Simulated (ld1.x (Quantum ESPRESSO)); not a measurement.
# P: related potentials compared

One potential is built and tested. Then a few of its settings are changed, to learn what that costs or gains.

Program: ld1.x (Quantum ESPRESSO) 7.5. Reference atom: PBE, scalar-relativistic, spherical and spin-unpolarised. All values are calculated.

### 1 Starting point

Typed settings, in words:

| Quantity | Value |
| --- | --- |
| element | phosphorus (P, Z = 15) |
| type | ultrasoft |
| frozen core | [Ne] |
| valence charge | 5 |
| reference configuration | 3s2 3p3 |
| partial waves | 3s (bound): rcut 1.75, rcutus 1.90 bohr; 3s channel at 0.35 Ry: rcut 1.75, rcutus 1.90 bohr; 3p (bound): rcut 1.65, rcutus 2.10 bohr; 3p channel at 0.26 Ry: rcut 1.65, rcutus 2.10 bohr; 3d channel at 0.1 Ry: rcut 1.40, rcutus 1.90 bohr |
| local potential | all-electron potential smoothed inside 1.45 bohr (lloc = -1) |
| core correction | a·sin(br)/r model core, default radius (core density twice the valence density) |
| augmentation charge | built from norm-conserving waves at rcut, not smoothed further |

### 2 Generation of the first potential

Contents of P.in:

```
 &input
   title='P', zed=15., rel=1, dft='PBE', iswitch=3,
   config='[Ne] 3s2 3p3 3d-2',
   nld=3, rlderiv=2.30, eminld=-3.0, emaxld=5.0, deld=0.02
 /
 &inputp
   pseudotype=3, tm=.true., lloc=-1, rcloc=1.45,
   nlcc=.true.,
   file_pseudopw='P.UPF', file_wfcaegen='ae.wfc', file_wfcncgen='nc.wfc', file_beta='beta', file_chi='chi', file_wfcusgen='us.wfc'
 /
5
3S  1  0   2.00   0.00  1.75  1.90  0.0
3S  1  0   0.00   0.35  1.75  1.90  0.0
3P  2  1   3.00   0.00  1.65  2.10  0.0
3P  2  1   0.00   0.26  1.65  2.10  0.0
3D  3  2  -2.00   0.10  1.40  1.90  0.0
 &test
   configts(1)='3s2 3p3'
 /
```

Launch:

```bash
$ ld1.x < P.in > P.out
```

Output in P.out (without the banner and most projector matrices):

```text
     Program LD1 v.7.5

     !!!!!!!!!!!!!!!!!!! WARNING !!!!!!!!!!!!!!!!!!!!!!!
     Message from routine ld1_readin:
     US requires at least two energies per channel 3D
     !!!!!!!!!!!!!!!!!!!!!!!!!!!!!!!!!!!!!!!!!!!!!!!!!!!
     --------------------------- All-electron run ----------------------------

     P
     scalar relativistic calculation

     atomic number is 15.00
     dft =PBE   lsd =0 sic =0 latt =0  beta=0.20 tr2=1.0E-14
     Exchange-correlation= PBE
                           (   1   4   3   4   0   0   0)
     mesh =1147 r(mesh) = 101.18493 a.u. xmin = -7.00 dx = 0.01250
     1 Ry =  13.60569312 eV, c = 137.03599908

     n l     nl                  e(Ry)          e(Ha)          e(eV)
     1 0     1S 1( 2.00)      -153.1838       -76.5919     -2084.1715
     2 0     2S 1( 2.00)       -12.7881        -6.3941      -173.9915
     2 1     2P 1( 6.00)        -9.1501        -4.5751      -124.4937
     3 0     3S 1( 2.00)        -1.0267        -0.5134       -13.9693
     3 1     3P 1( 3.00)        -0.4047        -0.2024        -5.5068

     final scf error:  5.1E-15 reached in  24 iterations

     Etot =    -683.805637 Ry,    -341.902819 Ha,   -9303.649656 eV

     Ekin =     685.944791 Ry,     342.972395 Ha,    9332.754320 eV
     Encl =   -1630.856241 Ry,    -815.428120 Ha,  -22188.929539 eV
     Eh   =     307.091979 Ry,     153.545990 Ha,    4178.199232 eV
     Exc  =     -45.986166 Ry,     -22.993083 Ha,    -625.673668 eV

     normalization and overlap integrals

     s(1S/1S) =  1.000000  <r> =   0.1036  <r2> =    0.0144  r(max) =   0.0675
     s(2S/2S) =  1.000000  <r> =   0.5197  <r2> =    0.3221  r(max) =   0.4187
     s(2P/2P) =  1.000000  <r> =   0.4853  <r2> =    0.2957  r(max) =   0.3559
     s(3S/3S) =  1.000000  <r> =   1.8959  <r2> =    4.1855  r(max) =   1.5753
     s(3P/3P) =  1.000000  <r> =   2.3728  <r2> =    6.7870  r(max) =   1.8302

     ------------------------ End of All-electron run ------------------------

     --------------------- Generating US pseudopotential ---------------------

      Generating local potential from pseudized AE potential:
      Matching radius rcloc =   1.4500

      Local pseudo, rcloc= 1.443 Estimated cut-off energy=    11.52 Ry

      Computing core charge for nlcc:

       r > 0.99 : true rho core
       r < 0.99 : rho core = a sin(br)/r    a=   4.04  b=   2.73

      Integrated core pseudo-charge :   1.87

      Wfc   3S  rcut= 1.763  Using Troullier-Martins method
      Wfc-us  3S rcutus= 1.900  Estimated cut-off energy=    13.04 Ry

      Wfc   3S  rcut= 1.763  Using Troullier-Martins method
      Wfc-us  3S rcutus= 1.900  Estimated cut-off energy=    16.75 Ry

      Wfc   3P  rcut= 1.636  Using Troullier-Martins method
      Wfc-us  3P rcutus= 2.100  Estimated cut-off energy=    17.32 Ry

      Wfc   3P  rcut= 1.636  Using Troullier-Martins method
      Wfc-us  3P rcutus= 2.100  Estimated cut-off energy=    19.04 Ry

      Wfc   3D  rcut= 1.408  Using Troullier-Martins method
      Wfc-us  3D rcutus= 1.900  Estimated cut-off energy=    29.44 Ry

     ------------------- End of pseudopotential generation -------------------

     [... the all-electron block is printed once more ...]


     Computing logarithmic derivative in   2.30647
     Computing logarithmic derivative in   2.30647
     Computing the partial wave expansion
     R is outside the sphere for l=    0 j= 0.00
     R is outside the sphere for l=    0 j= 0.00
     R is outside the sphere for l=    1 j= 0.00
     R is outside the sphere for l=    1 j= 0.00
     R is outside the sphere for l=    2 j= 0.00

     ---------------------- Testing the pseudopotential ----------------------

     P
     scalar relativistic calculation

     atomic number is 15.00   valence charge is  5.00
     dft =PBE   lsd =0 sic =0 latt =0  beta=0.20 tr2=1.0E-14
     mesh =1147 r(mesh) = 101.18493 xmin = -7.00 dx = 0.01250

     n l     nl             e AE (Ry)        e PS (Ry)    De AE-PS (Ry)
     1 0     3S   1( 2.00)       -1.02672       -1.02673        0.00000
     2 1     3P   1( 3.00)       -0.40475       -0.40475        0.00000

     eps = 2.4E-15  iter =  3

     Etot =    -683.805637 Ry,    -341.902819 Ha,   -9303.649656 eV
     Etotps =   -15.167666 Ry,      -7.583833 Ha,    -206.366615 eV

     Ekin =       5.153710 Ry,       2.576855 Ha,      70.119800 eV
     Encl =     -26.920886 Ry,     -13.460443 Ha,    -366.277316 eV
     Ehrt =      10.402153 Ry,       5.201077 Ha,     141.528503 eV
     Ecxc =      -5.519415 Ry,      -2.759708 Ha,     -75.095468 eV
     (Ecc =      -2.276536 Ry,      -1.138268 Ha,     -30.973847 eV)
     Epseu=       1.716772 Ry,       0.858386 Ha,      23.357867 eV

     ---------------------- End of pseudopotential test ----------------------
```

Run time: 1.1 s. Hardware: 1 thread, shared host. This counts the later configuration tests of the new file too.

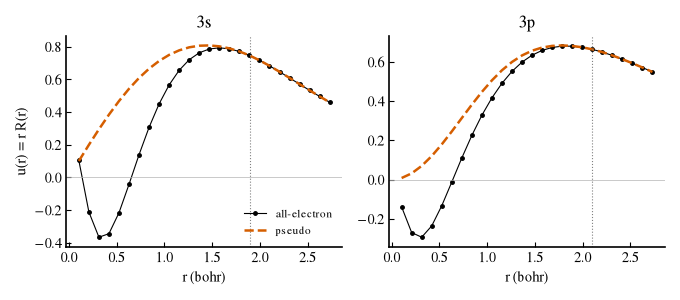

All-electron and pseudo partial waves (3s, 3p), with the matching radii dotted. The curves join 26 sampled radii.

### 3 Testing the new file in other configurations

Contents of P.test.in:

```
 &input
   title='P', zed=15., rel=1, dft='PBE', iswitch=2,
   config='[Ne] 3s2 3p3 3d-2'
 /
 &test
   file_pseudo='P.UPF', nconf=8,
   configts(1)='3s2 3p3',
   configts(2)='3s2 3p2',
   configts(3)='3s2 3p1',
   configts(4)='3s2 3p0',
   configts(5)='3s2 3p2.5',
   configts(6)='3s1 3p3',
   configts(7)='3s1 3p0',
   configts(8)='3s1 3p4'
 /
```

Launch:

```bash
$ ld1.x < P.test.in > P.test.out
```

P.test.out, the pseudopotential blocks:

```text
     ---------------------- Testing the pseudopotential ----------------------

     P
     scalar relativistic calculation

     atomic number is 15.00   valence charge is  5.00
     dft =PBE   lsd =0 sic =0 latt =0  beta=0.20 tr2=1.0E-14
     mesh =1147 r(mesh) = 101.18493 xmin = -7.00 dx = 0.01250

     n l     nl             e AE (Ry)        e PS (Ry)    De AE-PS (Ry)
     1 0     3S   1( 2.00)       -1.02672       -1.02673        0.00000
     2 1     3P   1( 3.00)       -0.40475       -0.40475        0.00000

     eps = 2.4E-15  iter =  3

     Etot =    -683.805637 Ry,    -341.902819 Ha,   -9303.649656 eV
     Etotps =   -15.167666 Ry,      -7.583833 Ha,    -206.366615 eV

     Ekin =       5.153710 Ry,       2.576855 Ha,      70.119800 eV
     Encl =     -26.920886 Ry,     -13.460443 Ha,    -366.277316 eV
     Ehrt =      10.402153 Ry,       5.201077 Ha,     141.528503 eV
     Ecxc =      -5.519415 Ry,      -2.759708 Ha,     -75.095468 eV
     (Ecc =      -2.276536 Ry,      -1.138268 Ha,     -30.973847 eV)
     Epseu=       1.716772 Ry,       0.858386 Ha,      23.357867 eV

     ---------------------- End of pseudopotential test ----------------------

     ---------------------- Testing the pseudopotential ----------------------

     P
     scalar relativistic calculation

     atomic number is 15.00   valence charge is  5.00
     dft =PBE   lsd =0 sic =0 latt =0  beta=0.20 tr2=1.0E-14
     mesh =1147 r(mesh) = 101.18493 xmin = -7.00 dx = 0.01250

     n l     nl             e AE (Ry)        e PS (Ry)    De AE-PS (Ry)
     1 0     3S   1( 2.00)       -1.71157       -1.71119       -0.00038
     2 1     3P   1( 2.00)       -1.04479       -1.04446       -0.00033

     eps = 6.7E-15  iter =  7

     Etot =    -683.090526 Ry,    -341.545263 Ha,   -9293.920070 eV
     Etotps =   -14.452621 Ry,      -7.226310 Ha,    -196.637924 eV
     dEtot_ae =       0.715111 Ry
     dEtot_ps =       0.715046 Ry,   Delta E=       0.000066 Ry

     Ekin =       4.582076 Ry,       2.291038 Ha,      62.342324 eV
     Encl =     -23.064230 Ry,     -11.532115 Ha,    -313.804839 eV
     Ehrt =       7.282037 Ry,       3.641019 Ha,      99.077163 eV
     Ecxc =      -4.980904 Ry,      -2.490452 Ha,     -67.768649 eV
     (Ecc =      -2.276536 Ry,      -1.138268 Ha,     -30.973847 eV)
     Epseu=       1.728400 Ry,       0.864200 Ha,      23.516077 eV

     ---------------------- End of pseudopotential test ----------------------

     ---------------------- Testing the pseudopotential ----------------------

     P
     scalar relativistic calculation

     atomic number is 15.00   valence charge is  5.00
     dft =PBE   lsd =0 sic =0 latt =0  beta=0.20 tr2=1.0E-14
     mesh =1147 r(mesh) = 101.18493 xmin = -7.00 dx = 0.01250

     n l     nl             e AE (Ry)        e PS (Ry)    De AE-PS (Ry)
     1 0     3S   1( 2.00)       -2.49572       -2.49398       -0.00174
     2 1     3P   1( 1.00)       -1.78418       -1.78239       -0.00180

     eps = 7.4E-15  iter = 11

     Etot =    -681.683247 Ry,    -340.841624 Ha,   -9274.773072 eV
     Etotps =   -13.046192 Ry,      -6.523096 Ha,    -177.502481 eV
     dEtot_ae =       2.122390 Ry
     dEtot_ps =       2.121475 Ry,   Delta E=       0.000915 Ry

     Ekin =       3.606031 Ry,       1.803016 Ha,      49.062556 eV
     Encl =     -18.430364 Ry,      -9.215182 Ha,    -250.757872 eV
     Ehrt =       4.433917 Ry,       2.216958 Ha,      60.326512 eV
     Ecxc =      -4.355121 Ry,      -2.177561 Ha,     -59.254443 eV
     (Ecc =      -2.276536 Ry,      -1.138268 Ha,     -30.973847 eV)
     Epseu=       1.699345 Ry,       0.849672 Ha,      23.120765 eV

     ---------------------- End of pseudopotential test ----------------------

     ---------------------- Testing the pseudopotential ----------------------

     P
     scalar relativistic calculation

     atomic number is 15.00   valence charge is  5.00
     dft =PBE   lsd =0 sic =0 latt =0  beta=0.20 tr2=1.0E-14
     mesh =1147 r(mesh) = 101.18493 xmin = -7.00 dx = 0.01250

     n l     nl             e AE (Ry)        e PS (Ry)    De AE-PS (Ry)
     1 0     3S   1( 2.00)       -3.35247       -3.34752       -0.00495
     2 1     3P   1( 0.00)       -2.59815       -2.59267       -0.00547  !

     eps = 2.2E-16  iter = 10

     Etot =    -679.497469 Ry,    -339.748735 Ha,   -9245.034047 eV
     Etotps =   -10.863699 Ry,      -5.431850 Ha,    -147.808161 eV
     dEtot_ae =       4.308168 Ry
     dEtot_ps =       4.303967 Ry,   Delta E=       0.004201 Ry

     Ekin =       2.213656 Ry,       1.106828 Ha,      30.118323 eV
     Encl =     -13.142765 Ry,      -6.571383 Ha,    -178.816429 eV
     Ehrt =       2.139795 Ry,       1.069897 Ha,      29.113391 eV
     Ecxc =      -3.687593 Ry,      -1.843797 Ha,     -50.172260 eV
     (Ecc =      -2.276536 Ry,      -1.138268 Ha,     -30.973847 eV)
     Epseu=       1.613208 Ry,       0.806604 Ha,      21.948814 eV

     ---------------------- End of pseudopotential test ----------------------

     ---------------------- Testing the pseudopotential ----------------------

     P
     scalar relativistic calculation

     atomic number is 15.00   valence charge is  5.00
     dft =PBE   lsd =0 sic =0 latt =0  beta=0.20 tr2=1.0E-14
     mesh =1147 r(mesh) = 101.18493 xmin = -7.00 dx = 0.01250

     n l     nl             e AE (Ry)        e PS (Ry)    De AE-PS (Ry)
     1 0     3S   1( 2.00)       -1.35452       -1.35441       -0.00011
     2 1     3P   1( 2.50)       -0.71036       -0.71028       -0.00008

     eps = 7.1E-15  iter =  8

     Etot =    -683.528192 Ry,    -341.764096 Ha,   -9299.874819 eV
     Etotps =   -14.890217 Ry,      -7.445108 Ha,    -202.591722 eV
     dEtot_ae =       0.277445 Ry
     dEtot_ps =       0.277449 Ry,   Delta E=      -0.000004 Ry

     Ekin =       4.917786 Ry,       2.458893 Ha,      66.909888 eV
     Encl =     -25.100963 Ry,     -12.550482 Ha,    -341.516000 eV
     Ehrt =       8.830952 Ry,       4.415476 Ha,     120.151218 eV
     Ecxc =      -5.264418 Ry,      -2.632209 Ha,     -71.626053 eV
     (Ecc =      -2.276536 Ry,      -1.138268 Ha,     -30.973847 eV)
     Epseu=       1.726426 Ry,       0.863213 Ha,      23.489225 eV

     ---------------------- End of pseudopotential test ----------------------

     ---------------------- Testing the pseudopotential ----------------------

     P
     scalar relativistic calculation

     atomic number is 15.00   valence charge is  5.00
     dft =PBE   lsd =0 sic =0 latt =0  beta=0.20 tr2=1.0E-14
     mesh =1147 r(mesh) = 101.18493 xmin = -7.00 dx = 0.01250

     n l     nl             e AE (Ry)        e PS (Ry)    De AE-PS (Ry)
     1 0     3S   1( 1.00)       -1.76236       -1.76257        0.00021
     2 1     3P   1( 3.00)       -1.08858       -1.08829       -0.00028

     eps = 8.1E-15  iter =  8

     Etot =    -682.420191 Ry,    -341.210095 Ha,   -9284.799698 eV
     Etotps =   -13.782057 Ry,      -6.891029 Ha,    -187.514440 eV
     dEtot_ae =       1.385446 Ry
     dEtot_ps =       1.385609 Ry,   Delta E=      -0.000163 Ry

     Ekin =       5.259063 Ry,       2.629531 Ha,      71.553191 eV
     Encl =     -22.503736 Ry,     -11.251868 Ha,    -306.178931 eV
     Ehrt =       7.080773 Ry,       3.540386 Ha,      96.338823 eV
     Ecxc =      -4.897188 Ry,      -2.448594 Ha,     -66.629634 eV
     (Ecc =      -2.276536 Ry,      -1.138268 Ha,     -30.973847 eV)
     Epseu=       1.279032 Ry,       0.639516 Ha,      17.402111 eV

     ---------------------- End of pseudopotential test ----------------------

     ---------------------- Testing the pseudopotential ----------------------

     P
     scalar relativistic calculation

     atomic number is 15.00   valence charge is  5.00
     dft =PBE   lsd =0 sic =0 latt =0  beta=0.20 tr2=1.0E-14
     mesh =1147 r(mesh) = 101.18493 xmin = -7.00 dx = 0.01250

     n l     nl             e AE (Ry)        e PS (Ry)    De AE-PS (Ry)
     1 0     3S   1( 1.00)       -4.29705       -4.28849       -0.00856  !
     2 1     3P   1( 0.00)       -3.50109       -3.48995       -0.01113  !

     eps = 2.6E-16  iter =  7

     Etot =    -675.675139 Ry,    -337.837569 Ha,   -9193.028591 eV
     Etotps =    -7.047851 Ry,      -3.523926 Ha,     -95.890903 eV
     dEtot_ae =       8.130498 Ry
     dEtot_ps =       8.119815 Ry,   Delta E=       0.010683 Ry

     Ekin =       1.271535 Ry,       0.635768 Ha,      17.300116 eV
     Encl =      -6.819911 Ry,      -3.409956 Ha,     -92.789618 eV
     Ehrt =       0.558324 Ry,       0.279162 Ha,       7.596379 eV
     Ecxc =      -2.952404 Ry,      -1.476202 Ha,     -40.169504 eV
     (Ecc =      -2.276536 Ry,      -1.138268 Ha,     -30.973847 eV)
     Epseu=       0.894605 Ry,       0.447303 Ha,      12.171724 eV

     ---------------------- End of pseudopotential test ----------------------

     ---------------------- Testing the pseudopotential ----------------------

     P
     scalar relativistic calculation

     atomic number is 15.00   valence charge is  5.00
     dft =PBE   lsd =0 sic =0 latt =0  beta=0.20 tr2=1.0E-14
     mesh =1147 r(mesh) = 101.18493 xmin = -7.00 dx = 0.01250

     n l     nl             e AE (Ry)        e PS (Ry)    De AE-PS (Ry)
     1 0     3S   1( 1.00)       -1.07856       -1.07898        0.00042
     2 1     3P   1( 4.00)       -0.44625       -0.44622       -0.00003

     eps = 3.6E-15  iter =  9

     Etot =    -683.178392 Ry,    -341.589196 Ha,   -9295.115554 eV
     Etotps =   -14.540188 Ry,      -7.270094 Ha,    -197.829337 eV
     dEtot_ae =       0.627245 Ry
     dEtot_ps =       0.627478 Ry,   Delta E=      -0.000233 Ry

     Ekin =       5.781907 Ry,       2.890953 Ha,      78.666849 eV
     Encl =     -26.346961 Ry,     -13.173481 Ha,    -358.468669 eV
     Ehrt =      10.163566 Ry,       5.081783 Ha,     138.282360 eV
     Ecxc =      -5.436768 Ry,      -2.718384 Ha,     -73.970992 eV
     (Ecc =      -2.276536 Ry,      -1.138268 Ha,     -30.973847 eV)
     Epseu=       1.298068 Ry,       0.649034 Ha,      17.661115 eV

     ---------------------- End of pseudopotential test ----------------------
```

The tests as a table, with energies relative to 3s2 3p3.

| valence configuration | charge | ΔE all-electron (eV) | error AE − PS (meV) |
| --- | --- | --- | --- |
| 3s2 3p2 | +1 | 9.730 | +0.9 |
| 3s2 3p1 | +2 | 28.877 | +12 |
| 3s2 3p0 | +3 | 58.616 | +57 |
| 3s2 3p2.5 | +0.5 | 3.775 | -0.1 |
| 3s1 3p3 | +1 | 18.850 | -2.2 |
| 3s1 3p0 | +4 | 110.621 | +145 |
| 3s1 3p4 | 0 | 8.534 | -3.2 |

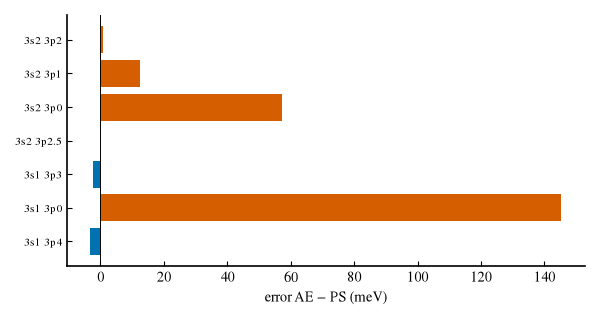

Error of the potential in each test configuration.

### 4 Logarithmic derivatives

Taken from the files of the generation run. The phase is arctan(r·u′/u) with u = r·R, unwrapped, with energies in Ry. A pole is an energy at which the radial function vanishes at the test radius. The pseudo phase is shifted by a multiple of π to meet the all-electron one at the reference energy. Levels narrower than the energy grid can be missing from the poles. The last column is the largest difference on the grid between −1 and +1 Ry.

```tsv
channel	radius (bohr)	reference (Ry)	poles AE	poles PS	window around the reference with phases within 0.05 rad (Ry)	largest difference near zero (rad)
s	2.31	-1.03	0.17	0.17	below 3.6	0.000
p	2.31	-0.40	1.17	1.17	below 4.5	0.000
d	2.31	0.10	2.35	2.42	below 3.9	0.005
```

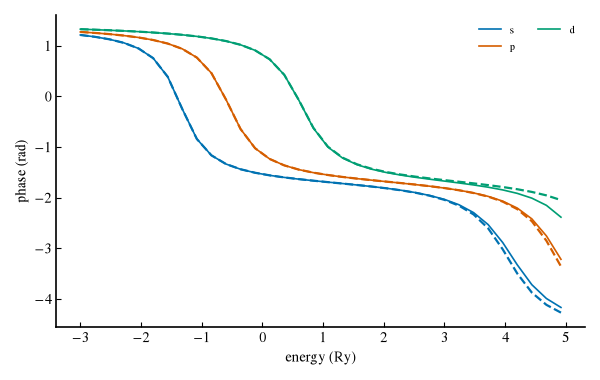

Phases by channel: all-electron solid, pseudo dashed.

[end of part 1 of 2]
